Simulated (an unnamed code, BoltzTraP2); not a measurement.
# SiPbN2 (invented, chalcopyrite type): deformation potentials from strained cells

What does a small strain do to the gap and valleys of SiPbN2 (invented, chalcopyrite type)? The cell was relaxed beforehand at this level; its volume lies 2.9 % over that of the starting entry.

Calculated with the unnamed code; DFT LDA, scalar-relativistic, plane waves, PAW.

### Step 1. The structure

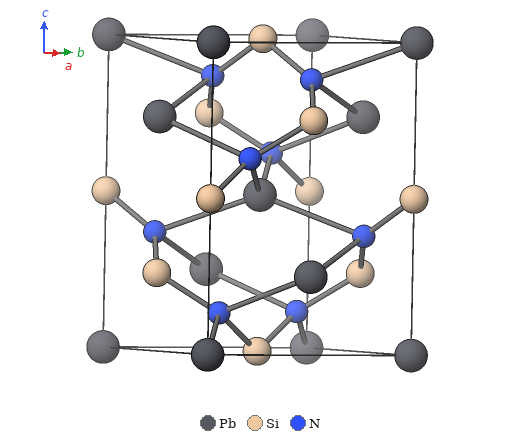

The starting structure, seen slightly off an axis (lead dark grey, silicon light orange, nitrogen blue). This picture shows the conventional cell, with its axes. Bonds to atoms that aren't drawn are left out. Some periodic images of atoms are drawn too.

Structure file:

```xyz
8
Lattice="-2.6797 2.6797 3.6628 2.6797 -2.6797 3.6628 2.6797 2.6797 -3.6628" Properties=species:S:1:pos:R:3 pbc="T T T"
Pb    0.0000    0.0000    0.0000
Pb    0.0000    2.6797    1.8314
Si    0.0000    0.0000    3.6628
Si    2.6797    0.0000    1.8314
N     0.6148   -1.3399    4.5784
N    -0.6148    1.3399    4.5784
N     1.3399    2.0649   -0.9157
N     1.3399    0.6148    2.7471
```

### Step 2. Tighter thresholds

The runs that follow take small differences, which need a base closer to rest than an ordinary relaxation gives.

Input file input.yaml:

```yaml
crystal:
  lattice:
    - [-2.6797024244, 2.6797024244, 3.6627571958]
    - [2.6797024244, -2.6797024244, 3.6627571958]
    - [2.6797024244, 2.6797024244, -3.6627571958]
  atoms:
    - { symbol: Pb, position: [0.0, 0.0, 0.0] }
    - { symbol: Pb, position: [0.75, 0.25, 0.5] }
    - { symbol: Si, position: [0.5, 0.5, 0.0] }
    - { symbol: Si, position: [0.25, 0.75, 0.5] }
    - { symbol: "N", position: [0.375, 0.7397089492, -0.1352910508] }
    - { symbol: "N", position: [0.875, 0.5102910508, 0.1352910508] }
    - { symbol: "N", position: [0.2602910508, 0.125, 0.6352910508] }
    - { symbol: "N", position: [0.4897089492, 0.625, 0.3647089492] }
kpoints:
  mp_grid: { grid: [10, 10, 10] }
hamiltonian:
  xc: lda
scf:
  occupations: { method: fixed }
output:
  forces: true
  stress: true
  eigenvalues: true
relax:
  adjacent_minimum: "off"
  f_tol: 0.001
  max_steps: 60
  cell: { stress_tol: 0.01 }
```

On the command line:

```
dft run input.yaml --threads 4 --pin off --max-ram 9216MiB --backend cpu --events-out ev --progress --plain --runs-dir out
```

Numbers of over 12 decimals in the logs are rounded to 6 here.

The log of the run:

```text
Engine: dft, x86_64-unknown-linux-gnu
Pseudopotentials: kind: paw
Pseudopotential: Pb, paw, valence charge 14, recommended cutoff 420 eV (normal), Pb.paw
Pseudopotential: Si, paw, valence charge 4, recommended cutoff 420 eV (normal), Si.paw
Pseudopotential: N, paw, valence charge 5, recommended cutoff 420 eV (normal), N.paw
Functional definition: SPW92
  exchange = slater_x
  correlation = pw_c
[...]
- [2.680192, 2.680192, -3.661153]
  atoms:
    - { symbol: Pb, position: [0, 0, 0] }
    - { symbol: Pb, position: [0.750000, 0.25, 0.5] }
    - { symbol: Si, position: [0.500000, 0.500000, 0] }
    - { symbol: Si, position: [0.25, 0.750000, 0.5] }
    - { symbol: N, position: [0.375000, 0.739751, -0.135249] }
    - { symbol: N, position: [0.875, 0.510249, 0.135249] }
    - { symbol: N, position: [0.260249, 0.125000, 0.635249] }
    - { symbol: N, position: [0.489751, 0.625, 0.364751] }
[key lines of the parts left out:]
SCF converged after 5 iterations
Free energy (F): -25920.987473 eV
Fermi energy:    10.927052 eV
P = ⅓ Tr σ = -0.0023 GPa (-0.023 kbar)
```

Run time: 19 s. Hardware: 4 threads of AMD EPYC 9R45, shared host; peak memory 0.68 GiB; 72 s of CPU time.

Little changed from the start: no atom moved by 0.005 Å and no cell edge by 0.1 %.

This step gave:

* free energy: -25920.9875 eV
* pressure: -0.002331 GPa
* energy per atom: -3240.1234 eV
* volume per atom: 13.15 Å³
* VBM k: 0.3, -0.3000, 0.3
* CBM k: 0, 0, 0
* gap on the ground-state mesh: 0.2852 eV
* direct gap on the ground-state mesh: 0.9570 eV

### Step 3. Effective masses

The curvature is taken from levels at small steps around each extremum, in 13 directions and at two step lengths.

Input file input.yaml:

```yaml
crystal:
  lattice:
    - [-2.680192372, 2.680192372, 3.6611532325]
    - [2.680192372, -2.680192372, 3.6611532325]
    - [2.680192372, 2.680192372, -3.6611532325]
  atoms:
    - { symbol: Pb, position: [0.0, 0.0, 0.0] }
    - { symbol: Pb, position: [0.75, 0.25, 0.5] }
    - { symbol: Si, position: [0.5, 0.5, 0.0] }
    - { symbol: Si, position: [0.25, 0.75, 0.5] }
    - { symbol: "N", position: [0.375, 0.7397510259, -0.1352489741] }
    - { symbol: "N", position: [0.875, 0.5102489741, 0.1352489741] }
    - { symbol: "N", position: [0.2602489741, 0.125, 0.6352489741] }
    - { symbol: "N", position: [0.4897510259, 0.625, 0.3647510259] }
kpoints:
  mp_grid: { grid: [10, 10, 10] }
hamiltonian:
  xc: lda
scf:
  occupations: { method: gaussian, width: 0.01 }
  n_extra_bands: 14
output:
  eigenvalues: true
  eigenstates:
    kpoints:
      - [0.0, 0.0, 0.0]
      - [-0.003412527, 0.003412527, 0.003412527]
      - [0.003412527, -0.003412527, 0.003412527]
      - [0.004661525, 0.004661525, -0.004661525]
      - [0.0, 0.0, 0.004826042]
      - [-0.004826042, 0.004826042, 0.0]
      - [0.000883175, 0.005709217, -0.000883175]
      - [-0.005709217, -0.000883175, 0.005709217]
      [... 151 more points cut here ...]
checkpoint:
  read: start.run
  write: ck
  compress: false
  write_wavefunctions: false
  write_every: 100000
```

The log of the run:

```text
[...]
Crystal: 8 atoms, lattice volume = 105.199 Å³
Basis set: ecut = 420 eV, 2053 PW (Γ)
Bands: 42, of which v1, the nominal top of the filled ones, is band 28 counted from 1 (27 counted from 0)
Symmetry: 8 space group operations
[...]
k-points: 102 of 1000 (time reversal used)
[...]
--- Band table (eV; the first three rows and the last of 102) ---
  k-point 0: bands = [... 24 lower, 8.8649, 8.8649, 9.1059, 10.0627, 11.2122, 14.0351, 14.0351, 16.1629, ... 10 higher]
  k-point 1: bands = [... 24 lower, 8.5820, 9.0214, 9.2191, 10.2832, 11.4108, 13.9596, 14.0113, 15.9206, ... 10 higher]
  k-point 2: bands = [... 24 lower, 8.3851, 8.8383, 10.0468, 10.5491, 11.8380, 13.9626, 14.0620, 15.5717, ... 10 higher]
  k-point 101: bands = [... 24 lower, 9.5466, 9.5466, 10.2821, 10.2821, 13.1037, 13.1037, 13.7189, 13.7189, ... 10 higher]
[key lines of the parts left out:]
SCF converged after 7 iterations
Free energy (F): -25920.987473 eV
Fermi energy:    11.069884 eV
```

Wall time 9.1 s (4 threads); peak memory 0.71 GiB; 35 s of CPU time.

This step gave:

| Quantity | Value |
| --- | --- |
| gap | 0.2847 eV |
| least direct gap at the extrema | 0.9458 eV |

Principal masses from central differences at 0.008 and 0.03 1/Å; none where several bands meet, where no mass tensor could be fitted or where the gap at the point is too small for a parabola. Band extrema:

```csv
band,point,k1,k2,k3,valleys in the zone,degeneracy,E - E_VBM (eV),direct gap there (eV),m1 (m_e),m2 (m_e),m3 (m_e),DOS mass of one valley (m_e),conductivity mass (m_e),non-parabolicity (1/eV)
conduction,Γ,0,0,0,1,1,0.2847,1.149,0.172,0.502,0.502,0.351,0.306,-
valence,Γ-S_0 0.77,0.2959,-0.2959,0.2959,4,1,0,0.9458,0.246,0.669,1.86,0.674,0.492,-
valence,Γ-M 0.74,0.3687,0.3687,-0.3687,2,1,-0.2508,2.603,0.74,2.61,2.61,1.71,1.42,-
```

The refined gap is 0.285 eV, within a few meV of the value on the ground-state mesh. Spin–orbit coupling is left out, and with these heavy atoms it can move the edges and change the masses.

### Step 4. Strained cell: uniform, +0.5 %

Uniform scaling of the cell gives the volume potentials and the stiffness against it.

The cell differs from the one that the last finished run ended in (a 5.270 → 5.296 Å, b 5.270 → 5.296 Å, c 5.270 → 5.296 Å).

Input file input.yaml:

```yaml
crystal:
  lattice:
    - [-2.6935933339, 2.6935933339, 3.6794589986]
    - [2.6935933339, -2.6935933339, 3.6794589986]
    - [2.6935933339, 2.6935933339, -3.6794589986]
  atoms:
    - { symbol: Pb, position: [0.0, 0.0, 0.0] }
    - { symbol: Pb, position: [0.75, 0.25, 0.5] }
    - { symbol: Si, position: [0.5, 0.5, 0.0] }
    - { symbol: Si, position: [0.25, 0.75, 0.5] }
    - { symbol: "N", position: [0.375, 0.7397510259, -0.1352489741] }
    - { symbol: "N", position: [0.875, 0.5102489741, 0.1352489741] }
    - { symbol: "N", position: [0.2602489741, 0.125, 0.6352489741] }
    - { symbol: "N", position: [0.4897510259, 0.625, 0.3647510259] }
kpoints:
  mp_grid: { grid: [8, 8, 8] }
hamiltonian:
  xc: lda
scf:
  occupations: { method: gaussian, width: 0.01 }
  n_extra_bands: 9
output:
  forces: true
  stress: true
  eigenvalues: true
  eigenstates:
    kpoints:
      - [0.0, 0.0, 0.0]
      - [-0.295939357, 0.295939357, -0.295939357]
      - [-0.295939357, 0.295939357, 0.295939357]
  write_potential: true
  volumetric_format: npy
relax:
  adjacent_minimum: "off"
  f_tol: 0.002
  max_steps: 30
```

The log of the run:

```text
[...]
atoms:
    - { symbol: Pb, position: [0, 0, 0] }
    - { symbol: Pb, position: [0.75, 0.250000, 0.5] }
    - { symbol: Si, position: [0.5, 0.5, 0] }
    - { symbol: Si, position: [0.250000, 0.75, 0.5] }
    - { symbol: N, position: [0.375, 0.738452, -0.136548] }
    - { symbol: N, position: [0.875, 0.511548, 0.136548] }
    - { symbol: N, position: [0.261548, 0.125, 0.636548] }
    - { symbol: N, position: [0.488452, 0.625, 0.363452] }
[key lines of the parts left out:]
SCF converged after 6 iterations
Free energy (F): -25920.975554 eV
Fermi energy:    10.810012 eV
P = ⅓ Tr σ = -2.3659 GPa (-23.659 kbar)
```

It took 7.8 s on 4 threads; peak memory 0.57 GiB; 23 s of CPU time.

The steps of the relaxation:

```csv
step,energy less that of the first step (eV),largest force component (eV/Å)
1,0.0000,0.0677
2,-0.0006,0.0390
3,-0.0010,0.0004
```

Forces are held to the 8 operations that the run works with; a distortion that breaks them can't arise in this run.

Final coordinates:

```
Pb Si N
1.0
    -2.69359    2.69359    3.67946
     2.69359   -2.69359    3.67946
     2.69359    2.69359   -3.67946
Pb Si N
2 2 4
Direct
  0.00000 0.00000 0.00000
  0.75000 0.25000 0.50000
  0.50000 0.50000 0.00000
  0.25000 0.75000 0.50000
  0.37500 0.73845 0.86345
  0.87500 0.51155 0.13655
  0.26155 0.12500 0.63655
  0.48845 0.62500 0.36345
```

From the run's Fermi level; bands 1 to 28 are filled. Levels at the listed points:

```csv
k1,k2,k3,band 26 (eV),band 27 (eV),band 28 (eV),band 29 (eV),band 30 (eV),band 31 (eV)
0,0,0,-2.144,-1.917,-0.9858,0.1697,2.917,2.917
-0.2959,0.2959,-0.2959,-1.845,-1.063,-0.1376,0.8088,2.445,3.268
-0.2959,0.2959,0.2959,-1.845,-1.063,-0.1376,0.8088,2.445,3.268
```

The pressure is -2.37 GPa.

### Step 5. Strained cell: uniform, -0.5 %

The opposite sign, so that central differences cancel the even orders.

The cell differs from the one that the last finished run ended in (a 5.296 → 5.243 Å, b 5.296 → 5.243 Å, c 5.296 → 5.243 Å).

Edit input.yaml of step 4 so:

```diff
@@ -2,5 +2,5 @@
   lattice:
-    - [-2.6935933339, 2.6935933339, 3.6794589986]
-    - [2.6935933339, -2.6935933339, 3.6794589986]
-    - [2.6935933339, 2.6935933339, -3.6794589986]
+    - [-2.6667914101, 2.6667914101, 3.6428474663]
+    - [2.6667914101, -2.6667914101, 3.6428474663]
+    - [2.6667914101, 2.6667914101, -3.6428474663]
   atoms:
```

The log of the run:

```text
[...]
Crystal: 8 atoms, lattice volume = 103.628 Å³
Basis set: ecut = 420 eV, 2029 PW (Γ)
Bands: 37, of which v1, the nominal top of the filled ones, is band 28 counted from 1 (27 counted from 0)
Symmetry: 8 space group operations
[...]
k-points: 59 of 512 (time reversal used)
[...]
atoms:
    - { symbol: Pb, position: [0, 0, 0] }
    - { symbol: Pb, position: [0.750000, 0.250000, 0.500000] }
    - { symbol: Si, position: [0.500000, 0.500000, 0] }
    - { symbol: Si, position: [0.250000, 0.750000, 0.500000] }
    - { symbol: N, position: [0.375000, 0.741035, -0.133965] }
    - { symbol: N, position: [0.875, 0.508965, 0.133965] }
    - { symbol: N, position: [0.258965, 0.125000, 0.633965] }
    - { symbol: N, position: [0.491035, 0.625, 0.366035] }
[key lines of the parts left out:]
SCF converged after 6 iterations
Free energy (F): -25920.975266 eV
Fermi energy:    11.302956 eV
P = ⅓ Tr σ = 2.5286 GPa (25.286 kbar)
```

Wall time 7.7 s (4 threads); peak memory 0.55 GiB; 29 s of CPU time.

Relaxation path:

```csv
step,energy less that of the first step (eV),largest force component (eV/Å)
1,0.0000,0.0709
2,-0.0006,0.0416
3,-0.0010,0.0004
4,-0.0010,0.0004
```

Forces are held to the 8 operations that the run works with; a distortion that breaks them can't arise in this run.

Final coordinates:

```xyz
8
Lattice="-2.6668 2.6668 3.6428 2.6668 -2.6668 3.6428 2.6668 2.6668 -3.6428" Properties=species:S:1:pos:R:3 pbc="T T T"
Pb    0.0000    0.0000    0.0000
Pb    0.0000    2.6668    1.8214
Si    0.0000    0.0000    3.6428
Si    2.6668    0.0000    1.8214
N     0.6189   -1.3334    4.5536
N    -0.6189    1.3334    4.5536
N     1.3334    2.0479   -0.9107
N     1.3334    0.6189    2.7321
```

From the run's Fermi level; bands 1 to 28 are filled. Levels at the listed points:

```csv
k1,k2,k3,band 26 (eV),band 27 (eV),band 28 (eV),band 29 (eV),band 30 (eV),band 31 (eV)
0,0,0,-2.235,-1.98,-0.996,0.1459,3.046,3.046
-0.2959,0.2959,-0.2959,-1.923,-1.037,-0.1134,0.8299,2.541,3.358
-0.2959,0.2959,0.2959,-1.923,-1.037,-0.1134,0.8299,2.541,3.358
```

The pressure is 2.53 GPa.

### Step 6. Strained cell: along x, +0.5 %

A stretch along x gives the potentials and stresses for that axis.

The cell differs from the one that the last finished run ended in (a 5.243 → 5.277 Å, b 5.243 → 5.277 Å, c 5.243 → 5.277 Å, α 118.9 → 118.6°).

Edit input.yaml of step 5 so:

```diff
@@ -2,5 +2,5 @@
   lattice:
-    - [-2.6667914101, 2.6667914101, 3.6428474663]
-    - [2.6667914101, -2.6667914101, 3.6428474663]
-    - [2.6667914101, 2.6667914101, -3.6428474663]
+    - [-2.6935933339, 2.680192372, 3.6611532325]
+    - [2.6935933339, -2.680192372, 3.6611532325]
+    - [2.6935933339, 2.680192372, -3.6611532325]
   atoms:
```

The log of the run:

```text
[...]
Crystal: 8 atoms, lattice volume = 105.725 Å³
Basis set: ecut = 420 eV, 2069 PW (Γ)
Bands: 37, of which v1, the nominal top of the filled ones, is band 28 counted from 1 (27 counted from 0)
Symmetry: 4 space group operations
[...]
k-points: 95 of 512 (time reversal used)
[...]
atoms:
    - { symbol: Pb, position: [1.4028323910658773e-5, 1.4028323910658778e-5, 0] }
    - { symbol: Pb, position: [0.749986, 0.249986, 0.5] }
    - { symbol: Si, position: [0.499846, 0.499846, 0] }
    - { symbol: Si, position: [0.250154, 0.750154, 0.5] }
    - { symbol: N, position: [0.375000, 0.739319, -0.135681] }
    - { symbol: N, position: [0.875, 0.510681, 0.135681] }
    - { symbol: N, position: [0.260713, 0.125, 0.635713] }
    - { symbol: N, position: [0.489287, 0.625, 0.364287] }
[key lines of the parts left out:]
SCF converged after 6 iterations
Free energy (F): -25920.985135 eV
Fermi energy:    10.978991 eV
P = ⅓ Tr σ = -0.8609 GPa (-8.609 kbar)
```

Elapsed: 13 s, on 4 threads; peak memory 0.66 GiB.

No atom moved by 0.005 Å in the relaxation.

From the run's Fermi level; bands 1 to 28 are filled. Levels at the listed points:

```csv
k1,k2,k3,band 26 (eV),band 27 (eV),band 28 (eV),band 29 (eV),band 30 (eV),band 31 (eV)
0,0,0,-2.173,-1.941,-0.9958,0.1704,2.931,2.966
-0.2959,0.2959,-0.2959,-1.871,-1.06,-0.1497,0.8224,2.464,3.283
-0.2959,0.2959,0.2959,-1.879,-1.069,-0.1384,0.8026,2.471,3.311
```

### Step 7. Strained cell: along x, -0.5 %

The opposite sign, so that central differences cancel the even orders.

The cell differs from the one that the last finished run ended in (a 5.277 → 5.263 Å, b 5.277 → 5.263 Å, c 5.277 → 5.263 Å, α 118.6 → 119.1°, γ 92.1 → 91.8°).

Edit input.yaml of step 6 so:

```diff
@@ -2,5 +2,5 @@
   lattice:
-    - [-2.6935933339, 2.680192372, 3.6611532325]
-    - [2.6935933339, -2.680192372, 3.6611532325]
-    - [2.6935933339, 2.680192372, -3.6611532325]
+    - [-2.6667914101, 2.680192372, 3.6611532325]
+    - [2.6667914101, -2.680192372, 3.6611532325]
+    - [2.6667914101, 2.680192372, -3.6611532325]
   atoms:
```

The log of the run:

```text
[...]
Crystal: 8 atoms, lattice volume = 104.673 Å³
Basis set: ecut = 420 eV, 2049 PW (Γ)
Bands: 37, of which v1, the nominal top of the filled ones, is band 28 counted from 1 (27 counted from 0)
Symmetry: 4 space group operations
[...]
k-points: 95 of 512 (time reversal used)
[...]
atoms:
    - { symbol: Pb, position: [-2.6707474856202946e-5, -2.6707474856202943e-5, 0] }
    - { symbol: Pb, position: [0.750027, 0.250027, 0.500000] }
    - { symbol: Si, position: [0.500158, 0.500158, 0] }
    - { symbol: Si, position: [0.249842, 0.749842, 0.5] }
    - { symbol: N, position: [0.375000, 0.740165, -0.134835] }
    - { symbol: N, position: [0.875000, 0.509835, 0.134835] }
    - { symbol: N, position: [0.259786, 0.125, 0.634786] }
    - { symbol: N, position: [0.490214, 0.625, 0.365214] }
[key lines of the parts left out:]
SCF converged after 7 iterations
Free energy (F): -25920.985138 eV
Fermi energy:    11.134946 eV
P = ⅓ Tr σ = 0.8810 GPa (8.810 kbar)
```

The job ended after 15 s (4 threads; peak memory 0.66 GiB).

No atom moved by 0.005 Å in the relaxation.

From the run's Fermi level; bands 1 to 28 are filled. Levels at the listed points:

```csv
k1,k2,k3,band 26 (eV),band 27 (eV),band 28 (eV),band 29 (eV),band 30 (eV),band 31 (eV)
0,0,0,-2.2,-1.96,-0.9923,0.1405,2.99,3.026
-0.2959,0.2959,-0.2959,-1.901,-1.047,-0.1077,0.8108,2.516,3.338
-0.2959,0.2959,0.2959,-1.894,-1.038,-0.1199,0.8304,2.509,3.309
```

### Step 8. Strained cell: along z, +0.5 %

A stretch along z gives the potentials and stresses for that axis.

The cell differs from the one that the last finished run ended in (a 5.263 → 5.283 Å, b 5.263 → 5.283 Å, c 5.263 → 5.283 Å, β 118.8 → 119.0°).

Edit input.yaml of step 7 so:

```diff
@@ -2,5 +2,5 @@
   lattice:
-    - [-2.6667914101, 2.680192372, 3.6611532325]
-    - [2.6667914101, -2.680192372, 3.6611532325]
-    - [2.6667914101, 2.680192372, -3.6611532325]
+    - [-2.680192372, 2.680192372, 3.6794589986]
+    - [2.680192372, -2.680192372, 3.6794589986]
+    - [2.680192372, 2.680192372, -3.6794589986]
   atoms:
```

The log of the run:

```text
[...]
Crystal: 8 atoms, lattice volume = 105.725 Å³
Basis set: ecut = 420 eV, 2069 PW (Γ)
Bands: 37, of which v1, the nominal top of the filled ones, is band 28 counted from 1 (27 counted from 0)
Symmetry: 8 space group operations
[...]
k-points: 59 of 512 (time reversal used)
[...]
atoms:
    - { symbol: Pb, position: [0, 0, 0] }
    - { symbol: Pb, position: [0.75, 0.250000, 0.5] }
    - { symbol: Si, position: [0.5, 0.5, 0] }
    - { symbol: Si, position: [0.250000, 0.75, 0.5] }
    - { symbol: N, position: [0.375, 0.739347, -0.135653] }
    - { symbol: N, position: [0.875, 0.510653, 0.135653] }
    - { symbol: N, position: [0.260653, 0.125000, 0.635653] }
    - { symbol: N, position: [0.489347, 0.625, 0.364347] }
[key lines of the parts left out:]
SCF converged after 6 iterations
Free energy (F): -25920.986230 eV
Fermi energy:    10.963831 eV
P = ⅓ Tr σ = -0.6989 GPa (-6.989 kbar)
```

Wall time 6.5 s (4 threads); peak memory 0.58 GiB; 25 s of CPU time.

From the run's Fermi level; bands 1 to 28 are filled. Levels at the listed points:

```csv
k1,k2,k3,band 26 (eV),band 27 (eV),band 28 (eV),band 29 (eV),band 30 (eV),band 31 (eV)
0,0,0,-2.171,-1.936,-0.9827,0.1408,2.975,2.975
-0.2959,0.2959,-0.2959,-1.867,-1.042,-0.108,0.8169,2.489,3.294
-0.2959,0.2959,0.2959,-1.867,-1.042,-0.108,0.8169,2.489,3.294
```

(Continued in part 2 of 2.)

[Launcher and loader lines and one remark on files are left out of these logs.]

[Logs are printed without paths, hosts, clocks, repeated set-up lines and the standing remarks that a program may print on its own settings, such as how far it seeks lower states.]

[Hosts, paths, dates, database ids (printed as entryN), source tags and the programs' standing remarks are cut or masked in the printed files.]
